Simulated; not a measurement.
# Geometry relaxation of BN₂H₅ClF (part 1 of 2)

The run: geometry relaxation of BN₂H₅ClF. Method and program: RHF/def2-SVP.

The input holds or restrains some coordinates. It belongs to a series of runs on one base structure; here: pulled along the bonds that form and break, towards end A. Figures and captions count atoms from 1; the log counts them from 0 in places.

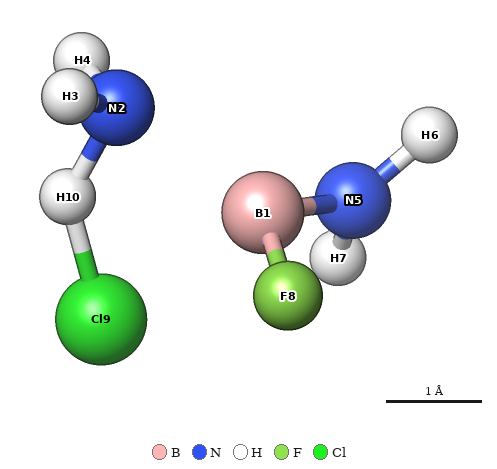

The structure as given in the input (ball-and-stick view, seen at a tilt; atoms are numbered from 1 in the order of the input).

### Input file
```yaml
crystal:
  periodic: [false, false, false]
  atoms:
    - { symbol: B, position_ang: [0.0, 0.0, 0.0] }
    - { symbol: "N", position_ang: [0.0, 0.0, 1.9] }
    - { symbol: H, position_ang: [-0.877, -0.2713, 2.43] }
    - { symbol: H, position_ang: [0.877, 0.2713, 2.43] }
    - { symbol: "N", position_ang: [1.3423, 0.0, -0.775] }
    - { symbol: H, position_ang: [1.8089, -0.9179, -1.0268] }
    - { symbol: H, position_ang: [1.7937, 0.9179, -1.0532] }
    - { symbol: F, position_ang: [-1.1431, 0.0, -0.66] }
    - { symbol: Cl, position_ang: [-0.2702, 2.0319, 0.6811] }
    - { symbol: H, position_ang: [-0.1503, 1.1304, 1.745] }
basis:
  gaussian: { orbitals: def2-SVP }
hamiltonian:
  xc: hf
relax:
  f_tol: 0.15
  max_steps: 25
  restrain:
    - { distance: [0, 8], at: 3.06, k: 30.0 }
    - { distance: [9, 1], at: 2.26, k: 30.0 }
    - { distance: [0, 1], at: 1.55, k: 30.0 }
    - { distance: [9, 8], at: 1.37, k: 30.0 }
output:
  orbitals: {}
```

Command:
```bash
dft run input.yaml --threads 2 --pin off --max-ram 3072MiB --backend cpu --events-out ev --progress --plain --runs-dir out
```

### What the program printed
```
The last accepted step is kept in [file] (removed where the run ends without a failure and the disk answers)
Engine: dft, aarch64-unknown-linux-gnu
Functional definition: HF
  exchange = exact_x
  correlation = 0
1084 factors; integrals over basis functions are off by at most 3.7e-4 eV
mean field evaluation 1: about -18910.5279 eV, gradient 4.0e1 eV
mean field evaluation 2: about -18910.6941 eV, gradient 4.0e1 eV
mean field evaluation 4: about -18914.2069 eV, gradient 3.0e0 eV
mean field evaluation 8: about -18914.2490 eV, gradient 1.8e-1 eV
mean field -18914.24915459 eV, -695.0858358926 hartree, gradient 7.5e-5 eV, S^2 0.000000; 0 other end points of the search recorded, 0 dependent functions left out
the calculation of the forces begins
reference -18914.24915459 eV, -695.0858358926 hartree; 25, 25 occupied and 74, 74 virtual orbitals, 1084 factors
relax step   1: F+E_penalty+E_count = -18914.24915459 eV  Δ(F+E_penalty+E_count) = +0.000e0 eV  max|allowed force component| = 6.113e0 eV/Å  E_restraint = 32.45488345 eV  max|allowed force component, restraints' pulls added| = 3.411e1 eV/Å  Δτ_max = 0.0000 Å  (37 SCF iters, accepted)
  distance B 0 - Cl 8 = 2.1600 Å
  distance H 9 - N 1 = 1.1508 Å
  distance B 0 - N 1 = 1.9000 Å
  distance H 9 - Cl 8 = 1.3996 Å
these checks for a lower state are left out or cut short: starts, cluster_reference, orbital_swaps, neighbouring_geometries, increment
1084 factors; integrals over basis functions are off by at most 6.8e-4 eV
mean field evaluation 16: about -18915.0066 eV, gradient 1.0e0 eV
mean field -18915.00904800 eV, -695.1137614605 hartree, gradient 7.7e-6 eV, S^2 0.000000; 0 other end points of the search recorded, 0 dependent functions left out
[... from here on the field's lines of each further geometry are left out, up to the last ...]
relax step   2: F+E_penalty+E_count = -18915.00904800 eV  Δ(F+E_penalty+E_count) = -7.599e-1 eV  max|allowed force component| = 2.514e0 eV/Å  E_restraint = 17.31740728 eV  max|allowed force component, restraints' pulls added| = 2.531e1 eV/Å  Δτ_max = 0.1948 Å  (42 SCF iters, accepted)
relax step   3: F+E_penalty+E_count = -18915.69624106 eV  Δ(F+E_penalty+E_count) = -6.872e-1 eV  max|allowed force component| = 2.963e0 eV/Å  E_restraint = 5.41334902 eV  max|allowed force component, restraints' pulls added| = 1.477e1 eV/Å  Δτ_max = 0.1948 Å  (37 SCF iters, accepted)
relax step   4: F+E_penalty+E_count = -18916.75407736 eV  Δ(F+E_penalty+E_count) = -1.058e0 eV  max|allowed force component| = 2.627e0 eV/Å  E_restraint = 0.74096053 eV  max|allowed force component, restraints' pulls added| = 5.889e0 eV/Å  Δτ_max = 0.1946 Å  (37 SCF iters, accepted)
relax step   5: F+E_penalty+E_count = -18918.06247130 eV  Δ(F+E_penalty+E_count) = -1.308e0 eV  max|allowed force component| = 1.776e0 eV/Å  E_restraint = 0.10088282 eV  max|allowed force component, restraints' pulls added| = 1.575e0 eV/Å  Δτ_max = 0.1943 Å  (36 SCF iters, accepted)
relax step   6: F+E_penalty+E_count = -18918.38845702 eV  Δ(F+E_penalty+E_count) = -3.260e-1 eV  max|allowed force component| = 1.341e0 eV/Å  E_restraint = 0.12174731 eV  max|allowed force component, restraints' pulls added| = 1.310e0 eV/Å  Δτ_max = 0.1946 Å  (36 SCF iters, accepted)
relax step   7: F+E_penalty+E_count = -18918.57584153 eV  Δ(F+E_penalty+E_count) = -1.874e-1 eV  max|allowed force component| = 1.600e0 eV/Å  E_restraint = 0.12105598 eV  max|allowed force component, restraints' pulls added| = 8.051e-1 eV/Å  Δτ_max = 0.2000 Å  (36 SCF iters, accepted)
relax step   8: F+E_penalty+E_count = -18918.70650733 eV  Δ(F+E_penalty+E_count) = -1.307e-1 eV  max|allowed force component| = 1.871e0 eV/Å  E_restraint = 0.11858631 eV  max|allowed force component, restraints' pulls added| = 7.765e-1 eV/Å  Δτ_max = 0.1643 Å  (34 SCF iters, accepted)
relax step   9: F+E_penalty+E_count = -18918.79139733 eV  Δ(F+E_penalty+E_count) = -8.489e-2 eV  max|allowed force component| = 2.079e0 eV/Å  E_restraint = 0.10225234 eV  max|allowed force component, restraints' pulls added| = 1.275e0 eV/Å  Δτ_max = 0.1971 Å  (35 SCF iters, accepted)
relax step  10: F+E_penalty+E_count = -18918.87928499 eV  Δ(F+E_penalty+E_count) = -8.789e-2 eV  max|allowed force component| = 1.831e0 eV/Å  E_restraint = 0.09520196 eV  max|allowed force component, restraints' pulls added| = 1.174e0 eV/Å  Δτ_max = 0.1943 Å  (35 SCF iters, accepted)
relax step  11: F+E_penalty+E_count = -18918.92809064 eV  Δ(F+E_penalty+E_count) = -4.881e-2 eV  max|allowed force component| = 2.009e0 eV/Å  E_restraint = 0.08641653 eV  max|allowed force component, restraints' pulls added| = 1.166e0 eV/Å  Δτ_max = 0.1921 Å  (35 SCF iters, accepted)
relax step  12: F+E_penalty+E_count = -18919.01114369 eV  Δ(F+E_penalty+E_count) = -8.305e-2 eV  max|allowed force component| = 2.050e0 eV/Å  E_restraint = 0.09128399 eV  max|allowed force component, restraints' pulls added| = 1.446e0 eV/Å  Δτ_max = 0.2000 Å  (35 SCF iters, accepted)
relax step  13: F+E_penalty+E_count = -18919.05912583 eV  Δ(F+E_penalty+E_count) = -4.798e-2 eV  max|allowed force component| = 1.798e0 eV/Å  E_restraint = 0.08377048 eV  max|allowed force component, restraints' pulls added| = 8.268e-1 eV/Å  Δτ_max = 0.1945 Å  (35 SCF iters, accepted)
relax step  14: F+E_penalty+E_count = -18919.11387166 eV  Δ(F+E_penalty+E_count) = -5.475e-2 eV  max|allowed force component| = 1.911e0 eV/Å  E_restraint = 0.08931042 eV  max|allowed force component, restraints' pulls added| = 2.212e-1 eV/Å  Δτ_max = 0.1413 Å  (35 SCF iters, accepted)
relax step  15: F+E_penalty+E_count = -18919.11824972 eV  Δ(F+E_penalty+E_count) = -4.378e-3 eV  max|allowed force component| = 1.889e0 eV/Å  E_restraint = 0.09055965 eV  max|allowed force component, restraints' pulls added| = 1.577e-1 eV/Å  Δτ_max = 0.0339 Å  (37 SCF iters, accepted)
relax step  16: F+E_penalty+E_count = -18919.11654465 eV  Δ(F+E_penalty+E_count) = +1.705e-3 eV  max|allowed force component| = 1.805e0 eV/Å  E_restraint = 0.08820921 eV  max|allowed force component, restraints' pulls added| = 3.171e-1 eV/Å  Δτ_max = 0.1051 Å  (35 SCF iters, accepted)
the calculation of the forces begins
reference -18919.12623427 eV, -695.2650652651 hartree; 25, 25 occupied and 74, 74 virtual orbitals, 1084 factors
relax step  17: F+E_penalty+E_count = -18919.12623427 eV  Δ(F+E_penalty+E_count) = -9.690e-3 eV  max|allowed force component| = 1.818e0 eV/Å  E_restraint = 0.09443739 eV  max|allowed force component, restraints' pulls added| = 2.160e-2 eV/Å  Δτ_max = 0.0418 Å  (36 SCF iters, accepted)
  distance B 0 - Cl 8 = 3.0762 Å
  distance H 9 - N 1 = 2.2555 Å
  distance B 0 - N 1 = 1.4886 Å
  distance H 9 - Cl 8 = 1.3227 Å
1084 factors; integrals over basis functions are off by at most 6.6e-4 eV
mean field evaluation 160: about -18915.3037 eV, gradient 4.1e1 eV
```

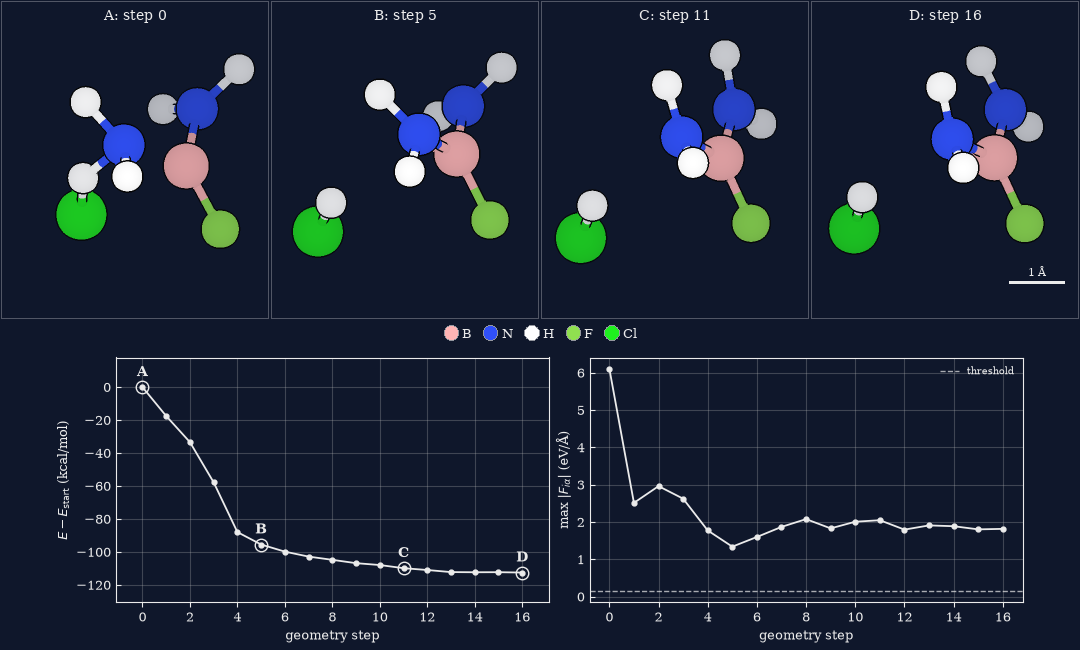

Frames of the restrained relaxation (ball-and-stick view, seen at a tilt) above the curves, on which the letters mark them (the first geometry is step 0 here and step 1 in the log).

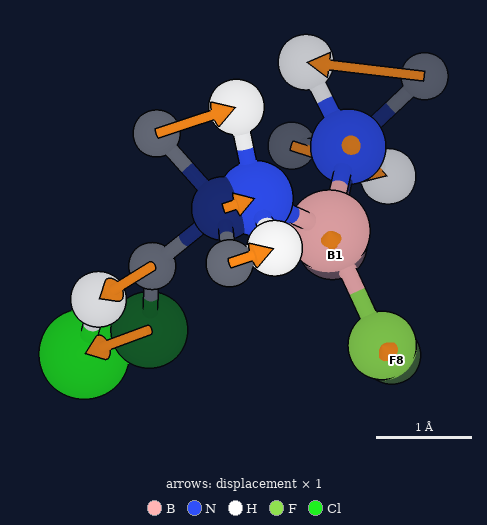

Start (faint) and end (solid) with the displacements as orange arrows, at true length (ball-and-stick view, seen at a tilt). The two geometries are laid on each other by the best rigid fit. The largest move after the best rigid fit is that of H6, 1.26 Å. Largest moves by element: H 1.26 Å, Cl 0.88 Å, N 0.36 Å, F 0.26 Å, B 0.24 Å. Distances before and after: N2–H10 1.151 → 2.255 Å, B1–N2 1.900 → 1.489 Å, B1–N5 1.550 → 1.399 Å, Cl9–H10 1.400 → 1.323 Å. Bonds break: N2–H10 (1.15 → 2.26 Å). Among the angles that change: H3–N2–H4 120.0° → 112.1°, H6–N5–H7 120.0° → 114.0°, B1–N5–H6 120.0° → 123.6°. The energy falls by 112.5 kcal/mol in 16 geometry steps. The largest force component goes from 6.1 to 1.8 eV/Å. (Atoms are counted from 1 in the order of the input.)

```
mean field -18919.12623427 eV, -695.2650652651 hartree, gradient 6.4e-6 eV, S^2 0.000000; 1 other end points of the search recorded, 0 dependent functions left out
the calculation of the forces begins
reference -18919.12623427 eV, -695.2650652651 hartree; 25, 25 occupied and 74, 74 virtual orbitals, 1084 factors
Total energy: -18919.12623427 eV, -695.2650652651 hartree
Atom 0 at     0.059557    -0.111667     0.183066 Å, force     0.027286    -0.705431     1.728580 eV/Å
Atom 1 at     0.052917    -0.300984     1.659532 Å, force     0.009136     0.367669    -1.817826 eV/Å
Atom 2 at    -0.785738    -0.668531     2.064625 Å, force    -0.005852     0.005999    -0.000066 eV/Å
Atom 3 at     0.873608    -0.643656     2.116920 Å, force    -0.000557    -0.009991    -0.006400 eV/Å
Atom 4 at     1.227449    -0.067250    -0.586701 Å, force    -0.021601     0.003525     0.003146 eV/Å
Atom 5 at     2.144452    -0.057754    -0.196507 Å, force     0.014359    -0.005234     0.009023 eV/Å
Atom 6 at     1.193809     0.184673    -1.552417 Å, force    -0.005625     0.004331     0.000853 eV/Å
Atom 7 at    -1.126351    -0.027285    -0.411625 Å, force     0.005989    -0.008281    -0.001903 eV/Å
Atom 8 at    -0.139776     2.906793     0.741676 Å, force    -0.011085    -0.558334     1.072174 eV/Å
Atom 9 at    -0.118627     1.947961     1.652531 Å, force    -0.012052     0.905747    -0.987579 eV/Å
Dipole moment:     0.481166    -0.414069     0.281755 e Å
```

### Trajectory as extended XYZ (Å, eV, eV/Å), 17 frames, from step=1 to step=17
```
10
Properties=species:S:1:pos:R:3:forces:R:3 step=1 energy=-18914.24916
B     0.0000    0.0000    0.0000    3.0412   3.4732  -0.1222
N     0.0000    0.0000    1.9000   -0.3195  -1.4304   0.5553
H    -0.8770   -0.2713    2.4300    2.4438  -0.0686  -0.5953
H     0.8770    0.2713    2.4300   -1.5565  -2.2005  -0.6706
N     1.3423    0.0000   -0.7750   -0.9626  -1.1285   1.2181
H     1.8089   -0.9179   -1.0268   -0.8819   2.5474   0.4554
H     1.7937    0.9179   -1.0532   -1.0894  -2.4973   0.7215
F    -1.1431    0.0000   -0.6600   -0.1284  -2.2415   0.8597
Cl   -0.2702    2.0319    0.6811   -0.0725   6.1128  -4.0655
H    -0.1503    1.1304    1.7450   -0.4744  -2.5667   1.6436
10
Properties=species:S:1:pos:R:3:forces:R:3 step=2 energy=-18915.00905
B     0.0290   -0.1073    0.0233    1.7928   2.3593   0.6388
N     0.0222   -0.1402    1.8552   -0.0086   0.3744  -0.9102
H    -0.8572   -0.2810    2.4231    2.0303  -0.1856  -1.1566
H     0.8590    0.2419    2.4172   -1.9353  -2.0128  -1.5161
N     1.3366   -0.0120   -0.7637   -1.0586  -0.8630   1.3021
H     1.8053   -0.9010   -1.0255   -0.4733   1.7887   0.3531
H     1.7817    0.8979   -1.0451   -1.1188  -2.1379   0.6672
F    -1.1316   -0.0233   -0.6427    1.0373  -1.5999   1.6748
Cl   -0.2887    2.2245    0.7035    0.0568   2.5145  -0.0345
H    -0.1749    1.2628    1.7257   -0.3227  -0.2377  -1.0185
10
Properties=species:S:1:pos:R:3:forces:R:3 step=3 energy=-18915.69624
B     0.0597   -0.2330    0.0679    0.7679   2.9631   1.3281
N     0.0557   -0.3111    1.7802   -0.0249   1.2693  -0.1143
H    -0.8358   -0.2839    2.3976    2.2486  -0.4711  -2.3166
H     0.8307    0.2194    2.3847   -2.1535  -2.4318  -2.6478
N     1.3241   -0.0226   -0.7459   -0.7335  -1.2476   1.2404
H     1.8031   -0.8867   -1.0218   -0.1239   1.2984   0.2290
H     1.7662    0.8764   -1.0366   -1.1937  -1.7787   0.6686
F    -1.1082   -0.0363   -0.6121    1.4520  -1.5934   1.9599
Cl   -0.3101    2.3852    0.7476    0.0608   0.6951   1.1931
H    -0.2042    1.4548    1.7094   -0.2999   1.2969  -1.5405
10
Properties=species:S:1:pos:R:3:forces:R:3 step=4 energy=-18916.75408
B     0.0922   -0.2827    0.1299    0.0591   2.6273   0.7238
N     0.0827   -0.4366    1.7126   -0.1784   2.5413   0.6002
H    -0.7908   -0.2993    2.3294    1.6773  -0.9646  -2.4683
H     0.7896    0.1612    2.3116   -1.3513  -2.4799  -2.6252
N     1.3128   -0.0476   -0.7144   -0.4119  -0.8609   1.2622
H     1.8047   -0.8742   -1.0150    0.1465   0.5004   0.1010
H     1.7366    0.8385   -1.0220   -1.0401  -1.2138   0.5717
F    -1.0786   -0.0776   -0.5631    1.2491  -1.3358   1.9301
Cl   -0.3328    2.5341    0.7813    0.0342   0.3821   0.7024
H    -0.2352    1.6466    1.7208   -0.1845   0.8038  -0.7981
```

Time and hardware: the run behind this (10 atoms in its input) took 26 s on 2 threads of Arm Neoverse V1, with a peak memory of 0.19 GiB. The host was shared, and the program was a development build.
